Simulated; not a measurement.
**C2H3S (charge +1): molecular dynamics (part 3 of 3)**

Continued. System: C2H3S, charge +1. Method: UKS BLYP-D4/STO-3G. It belongs to a series of runs on one base structure; here: dynamics from the start.

Geometry of the input (Å):
```
C  -0.6692  0.0173  -0.8469
C  0.1555  -0.2059  0.1593
S  1.1799  -0.6779  1.3711
H  -1.7822  0.0170  -0.7030
H  -0.2867  0.2400  -1.8782
H  1.4026  0.6094  1.8977
```

What the program printed, continued
```
md step   251: t =   125.50 fs  T =   432.4 K  F+E_penalty+E_count = -12801.92415526 eV  E_kin = 0.335365 eV  (29 SCF iters, 3 dispersion substeps)
md step   252: t =   126.00 fs  T =   433.1 K  F+E_penalty+E_count = -12801.91514202 eV  E_kin = 0.335889 eV  (30 SCF iters, 3 dispersion substeps)
md step   253: t =   126.50 fs  T =   435.8 K  F+E_penalty+E_count = -12801.90703184 eV  E_kin = 0.338002 eV  (29 SCF iters, 3 dispersion substeps)
md step   254: t =   127.00 fs  T =   454.7 K  F+E_penalty+E_count = -12801.89957892 eV  E_kin = 0.352668 eV  (30 SCF iters, 3 dispersion substeps)
md step   255: t =   127.50 fs  T =   467.9 K  F+E_penalty+E_count = -12801.89349853 eV  E_kin = 0.362886 eV  (29 SCF iters, 3 dispersion substeps)
md step   256: t =   128.00 fs  T =   479.3 K  F+E_penalty+E_count = -12801.88925099 eV  E_kin = 0.371697 eV  (29 SCF iters, 3 dispersion substeps)
md step   257: t =   128.50 fs  T =   473.7 K  F+E_penalty+E_count = -12801.88859561 eV  E_kin = 0.367398 eV  (28 SCF iters, 3 dispersion substeps)
md step   258: t =   129.00 fs  T =   494.2 K  F+E_penalty+E_count = -12801.89107266 eV  E_kin = 0.383289 eV  (29 SCF iters, 3 dispersion substeps)
md step   259: t =   129.50 fs  T =   495.1 K  F+E_penalty+E_count = -12801.89254039 eV  E_kin = 0.384017 eV  (29 SCF iters, 3 dispersion substeps)
md step   260: t =   130.00 fs  T =   506.6 K  F+E_penalty+E_count = -12801.88949839 eV  E_kin = 0.392910 eV  (30 SCF iters, 3 dispersion substeps)
md step   261: t =   130.50 fs  T =   516.7 K  F+E_penalty+E_count = -12801.88285667 eV  E_kin = 0.400694 eV  (30 SCF iters, 3 dispersion substeps)
md step   262: t =   131.00 fs  T =   514.6 K  F+E_penalty+E_count = -12801.87485817 eV  E_kin = 0.399110 eV  (30 SCF iters, 3 dispersion substeps)
md step   263: t =   131.50 fs  T =   491.4 K  F+E_penalty+E_count = -12801.86614527 eV  E_kin = 0.381120 eV  (28 SCF iters, 3 dispersion substeps)
md step   264: t =   132.00 fs  T =   469.7 K  F+E_penalty+E_count = -12801.85853899 eV  E_kin = 0.364297 eV  (29 SCF iters, 3 dispersion substeps)
md step   265: t =   132.50 fs  T =   450.7 K  F+E_penalty+E_count = -12801.85324650 eV  E_kin = 0.349531 eV  (29 SCF iters, 3 dispersion substeps)
these checks for a lower state are left out or cut short: starts, cluster_reference, orbital_swaps, neighbouring_geometries, increment
299 factors; integrals over basis functions are off by at most 1.5e-5 eV
mean field -12801.68149349 eV, -470.4531175942 hartree, gradient 1.8e-5 eV, S^2 0.000000; 0 other end points of the search recorded, 0 dependent functions left out
the calculation of the forces begins
reference -12801.68170960 eV, -470.4531255361 hartree; 15, 15 occupied and 7, 7 virtual orbitals, 299 factors
299 factors; integrals over basis functions are off by at most 1.5e-5 eV
mean field evaluation 2048: about -12801.7753 eV, gradient 1.0e-1 eV
mean field -12801.68149349 eV, -470.4531175942 hartree, gradient 1.8e-5 eV, S^2 0.000000; 1 other end points of the search recorded, 0 dependent functions left out
the calculation of the forces begins
reference -12801.68170960 eV, -470.4531255361 hartree; 15, 15 occupied and 7, 7 virtual orbitals, 299 factors
md step   266: t =   133.00 fs  T =   434.0 K  F+E_penalty+E_count = -12801.85117923 eV  E_kin = 0.336581 eV  (27 SCF iters, 3 dispersion substeps)
```

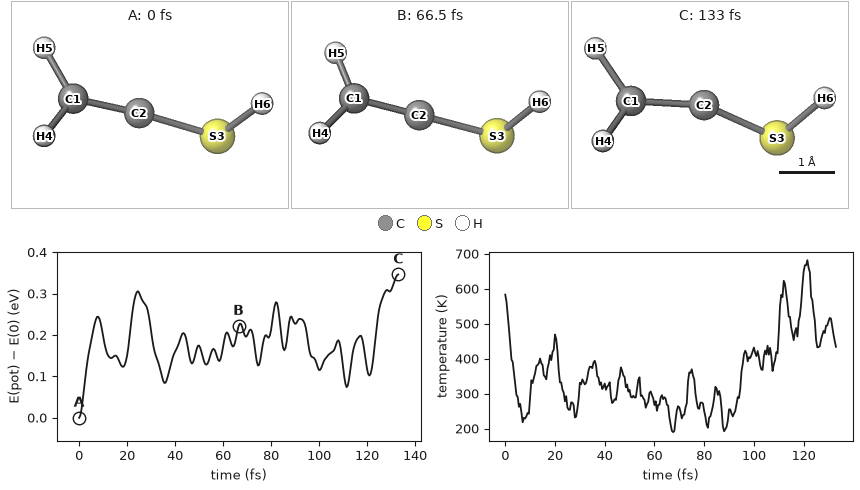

**Figure 1.** Frames of the molecular dynamics (ball-and-stick, seen at a tilt) above the curves, on which the letters mark them. The trajectory kept here has 267 frames over 133 fs. The temperature starts at 583 K, ranges from 190 to 682 K and averages 387 K over the second half. The potential energy ends 0.346 eV above its first value. After an unweighted best fit of the last frame on the first, the root-mean-square displacement is 0.13 Å.

```
Total energy: -12801.85139534 eV, -470.4593613722 hartree
Atom 0 at    -0.918584    -0.193050    -0.555787 Å, force     1.116149    -2.286894    -0.061769 eV/Å
Atom 1 at     0.235939    -0.646511     0.056712 Å, force    -3.021209     1.590235    -0.988456 eV/Å
Atom 2 at     1.321730    -0.815508     1.309631 Å, force    -0.293331    -0.444407    -0.210116 eV/Å
Atom 3 at    -1.052907     0.858809    -0.903835 Å, force     0.411413     0.375073     0.031946 eV/Å
Atom 4 at    -1.731375    -0.893613    -1.045902 Å, force     1.248943     0.695014     1.221551 eV/Å
Atom 5 at     2.281748    -1.416291     0.495818 Å, force     0.538034     0.070978     0.006845 eV/Å
Dipole moment:     0.000610    -0.036816    -0.240885 e Å
```

Trajectory as extended XYZ (Å, eV, eV/Å), 16 of the 267 frames kept, from step=0 to step=266
```
6
Properties=species:S:1:pos:R:3:forces:R:3 step=0 time_fs=0.0 energy=-12802.19743 temperature=583.3
C    -0.6692    0.0173   -0.8469   -0.0005   0.0013  -0.0007
C     0.1555   -0.2059    0.1593    0.0020  -0.0034   0.0006
S     1.1799   -0.6779    1.3711   -0.0020   0.0015  -0.0020
H    -1.7822    0.0170   -0.7030   -0.0004   0.0000   0.0014
H    -0.2867    0.2400   -1.8782    0.0006  -0.0002  -0.0008
H     1.4026    0.6094    1.8977    0.0004   0.0007   0.0014
6
Properties=species:S:1:pos:R:3:forces:R:3 step=18 time_fs=9.0 energy=-12801.96882 temperature=244.9
C    -0.7117   -0.0138   -0.8395   -0.2514   1.1521   0.8044
C     0.1906   -0.2331    0.1189   -0.3279   0.6648  -0.1875
S     1.1781   -0.6687    1.3833   -0.3306  -1.8298  -0.3481
H    -1.7741    0.3115   -0.5523    0.5674  -0.6740   0.0648
H    -0.5015    0.2483   -1.9086    0.4034  -0.4955  -0.0930
H     1.6500    0.5216    1.8932   -0.0609   1.1824  -0.2407
6
Properties=species:S:1:pos:R:3:forces:R:3 step=35 time_fs=17.5 energy=-12802.07075 temperature=387.3
C    -0.7196    0.0049   -0.7983   -0.7433   0.2248  -0.6331
C     0.2265   -0.2495    0.0672    0.8716  -0.5189   1.8580
S     1.1600   -0.7013    1.3947    0.0536   1.3794  -0.8247
H    -1.7474    0.2629   -0.3640    0.4945  -0.1004  -0.6242
H    -0.5150   -0.0040   -1.9094   -0.3784   0.0694   0.2721
H     1.6859    0.6366    1.6103   -0.2981  -1.0544  -0.0481
6
Properties=species:S:1:pos:R:3:forces:R:3 step=53 time_fs=26.5 energy=-12801.91512 temperature=275.2
C    -0.6998    0.0401   -0.7549   -0.2042  -1.4708  -0.2574
C     0.2548   -0.2888    0.1053   -2.0217   0.3402  -1.0379
S     1.1378   -0.7281    1.4003    1.3618   0.8941   0.4240
H    -1.7515    0.2511   -0.3930    0.4168   0.4719   0.0782
H    -0.6646   -0.2706   -1.8402    0.2995   0.4895   0.1391
H     1.7824    0.5538    1.3618    0.1477  -0.7249   0.6540
6
Properties=species:S:1:pos:R:3:forces:R:3 step=71 time_fs=35.5 energy=-12802.11316 temperature=389.0
C    -0.6898   -0.0102   -0.7539   -0.9327  -0.1432  -0.8300
C     0.2214   -0.2963    0.1311    0.6612   0.3799   0.4960
S     1.1448   -0.7330    1.4061    0.5983  -0.6612   0.7839
H    -1.6224    0.5059   -0.4142   -0.1361   0.2740  -0.0544
H    -0.6630   -0.3408   -1.8228    0.1139   0.0451  -0.0734
H     2.1038    0.3086    1.4478   -0.3045   0.1055  -0.3220
6
Properties=species:S:1:pos:R:3:forces:R:3 step=89 time_fs=44.5 energy=-12802.00351 temperature=282.0
C    -0.7099   -0.0659   -0.7844    1.8493   0.4724   1.4802
C     0.2161   -0.2738    0.1721   -0.6221   0.3251  -1.4558
S     1.1727   -0.7438    1.4199   -0.5662  -1.3696   0.9552
H    -1.4154    0.7580   -0.5477   -0.7575   0.1335  -0.1607
H    -0.5600   -0.3949   -1.8344   -0.2359  -0.3917  -0.2847
H     2.2512    0.1190    1.3627    0.3324   0.8302  -0.5343
6
Properties=species:S:1:pos:R:3:forces:R:3 step=106 time_fs=53.0 energy=-12802.06916 temperature=313.6
C    -0.6744   -0.0661   -0.7644   -0.2378   0.2389  -1.7682
C     0.2163   -0.2336    0.1731    0.9586  -1.0256   1.2700
S     1.1955   -0.7772    1.4318   -0.3638   0.7394  -0.8609
H    -1.3894    0.7738   -0.7915   -0.6261   0.5545   0.5015
H    -0.6560   -0.5535   -1.7922    0.2652  -0.2938   0.6259
H     2.2480    0.1004    1.0859    0.0039  -0.2134   0.2317
6
Properties=species:S:1:pos:R:3:forces:R:3 step=124 time_fs=62.0 energy=-12801.99330 temperature=268.3
C    -0.6398   -0.0196   -0.7596    0.0619  -1.4380  -0.3147
C     0.2496   -0.2570    0.2011   -1.5159   0.1960  -0.7352
S     1.2202   -0.7802    1.4235    1.2500   1.1122  -0.4970
H    -1.4373    0.7868   -0.7878    0.5492  -0.2873   0.0345
H    -0.6564   -0.8554   -1.5809   -0.0563   1.2990   0.6777
H     2.2819    0.0678    0.9082   -0.2889  -0.8819   0.8346
6
Properties=species:S:1:pos:R:3:forces:R:3 step=142 time_fs=71.0 energy=-12801.98603 temperature=229.2
C    -0.6045   -0.0210   -0.7318   -1.9392  -1.1606  -1.9392
C     0.2280   -0.2726    0.2150    2.1506  -0.1308   1.6332
S     1.2442   -0.7738    1.4084   -0.1564  -0.4526   0.7603
H    -1.3700    0.7962   -0.6777    0.0988   0.0707  -0.4491
H    -0.6779   -0.9048   -1.4927   -0.2012   1.3700   0.3680
H     2.4511   -0.2019    0.9925    0.0474   0.3033  -0.3732
6
Properties=species:S:1:pos:R:3:forces:R:3 step=160 time_fs=80.0 energy=-12801.98539 temperature=250.1
C    -0.6386   -0.0624   -0.7441    0.7322   0.2246   1.0735
C     0.2485   -0.2567    0.2618   -1.7046  -0.0368  -3.2347
S     1.2793   -0.7757    1.4064    0.2248  -0.7667   1.4614
H    -1.2853    0.8529   -0.7313    0.0727   0.2401   0.1265
H    -0.8337   -0.6850   -1.6817    0.4748  -0.1438   0.9005
H     2.4991   -0.3502    0.8782    0.2001   0.4827  -0.3272
6
Properties=species:S:1:pos:R:3:forces:R:3 step=177 time_fs=88.5 energy=-12801.95257 temperature=198.1
C    -0.6753   -0.0542   -0.7308    0.4431   1.7586   1.2753
C     0.2003   -0.2496    0.2272    1.5778  -1.5494   1.5085
S     1.3025   -0.7905    1.4239   -0.6091   0.8770  -1.8290
H    -1.1597    0.9466   -0.7363   -0.4942   0.3010  -0.2685
H    -0.7613   -0.6892   -1.5936   -0.4798  -1.3069  -1.3511
H     2.4338   -0.3846    0.6381   -0.4378  -0.0802   0.6648
6
Properties=species:S:1:pos:R:3:forces:R:3 step=195 time_fs=97.5 energy=-12802.05157 temperature=392.4
C    -0.7053   -0.0326   -0.7272    1.6068   0.6062   2.1859
C     0.2044   -0.3368    0.2354   -1.4329   0.4469  -1.0464
S     1.3078   -0.8015    1.4113   -0.6478   0.4041  -0.6981
H    -1.1815    0.9998   -0.8541    0.3068  -0.7996   0.1897
H    -0.9342   -0.8401   -1.4345   -0.3983  -0.5531  -0.7965
H     2.3561   -0.3240    0.6221    0.5654  -0.1045   0.1654
6
Properties=species:S:1:pos:R:3:forces:R:3 step=213 time_fs=106.5 energy=-12802.03081 temperature=431.2
C    -0.6989   -0.0696   -0.6705   -2.3569   0.5013  -1.4779
C     0.1735   -0.4165    0.2083    2.4034  -0.1544   1.7302
S     1.2918   -0.8008    1.3887   -0.6391   0.1460   0.1877
H    -1.1226    0.9537   -0.8829    0.3905   0.0474   0.3955
H    -1.2849   -0.8433   -1.2251    0.2120  -0.3861  -0.4029
H     2.4684   -0.4840    0.6954   -0.0097  -0.1543  -0.4324
6
Properties=species:S:1:pos:R:3:forces:R:3 step=231 time_fs=115.5 energy=-12802.01146 temperature=472.2
C    -0.7978   -0.1356   -0.6407    1.8576  -0.2373   1.6596
C     0.2123   -0.4752    0.2042   -2.4050   0.5171  -2.4223
S     1.2853   -0.8041    1.3687    1.4440  -0.3098   0.9516
H    -0.8796    1.0012   -0.7241   -0.5901  -0.7163  -0.4643
H    -1.4324   -0.9290   -1.1521    0.2193   0.7672   0.0778
H     2.4759   -0.8465    0.5685   -0.5257  -0.0209   0.1976
6
Properties=species:S:1:pos:R:3:forces:R:3 step=248 time_fs=124.0 energy=-12801.97980 temperature=533.6
C    -0.8379   -0.1842   -0.5567   -2.6225   1.2398  -3.0448
C     0.2012   -0.5371    0.1090    2.1762  -0.8862   2.4028
S     1.3049   -0.8065    1.3484   -0.4481  -0.2746  -0.7881
H    -0.9463    0.9269   -0.8299    0.0774  -0.5988   0.2295
H    -1.5616   -0.8328   -1.1842    0.6339   0.3100   1.0845
H     2.3275   -1.2247    0.4798    0.1831   0.2097   0.1162
6
Properties=species:S:1:pos:R:3:forces:R:3 step=266 time_fs=133.0 energy=-12801.85118 temperature=434.0
C    -0.9186   -0.1930   -0.5558    1.1161  -2.2869  -0.0618
C     0.2359   -0.6465    0.0567   -3.0212   1.5902  -0.9885
S     1.3217   -0.8155    1.3096   -0.2933  -0.4444  -0.2101
H    -1.0529    0.8588   -0.9038    0.4114   0.3751   0.0319
H    -1.7314   -0.8936   -1.0459    1.2489   0.6950   1.2216
H     2.2817   -1.4163    0.4958    0.5380   0.0710   0.0068
```

Results in brief

```csv
quantity,value
outcome,finished
mean temperature over the second half,387 K
trajectory,"266 steps, 133 fs"
ensemble,nvt_langevin
temperature in the input,700.0 K
time step,0.5 fs
potential energy (last step),−12801.8514 eV
mean-field energy (last step),−12801.6817 eV
largest force (length of the vector) (last step),3.554 eV/Å
hardware,"1 thread of Arm Neoverse V1, 24 GiB of memory available, shared host"
wall time,4.5 min
peak memory,0.18 GiB
```

Notes

So short a trajectory is not equilibrated. The logged temperature at the start can lie below the typed one, since it is counted over all degrees of freedom. The mean temperature stays far from the 700 K of the thermostat over the second half: the run isn't equilibrated.
